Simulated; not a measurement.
# Electron bands of Zr₂CO₂

A single layer of Zr₂CO₂ with a hexagonal cell, 4.6 Å from its lowest to its highest nuclei, a = 3.292 Å in the plane. These bands were computed with PBE (a plane-wave cutoff of 420 eV and 6 × 6 × 1 k-points). Dots are the computed points. Zero is the top of the valence band.

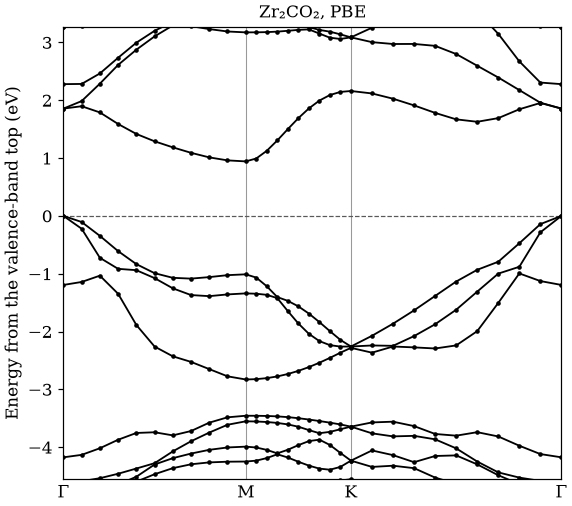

**Where on the path is the highest filled state?** At Γ.

**Where does the lowest empty state lie?** At M.

**Is the gap on this path direct, and how large is it?** Indirect, 0.94 eV; the smallest vertical gap is 1.86 eV.

Gaps from PBE tend to fall short of measured ones, often by a third or more.

Measured cost: 2.9 s on 4 threads of Arm Neoverse V1, shared host (SCF and bands, PBE, Zr2CO2, 5 atoms, k-mesh 6×6×1, cutoff 420 eV).
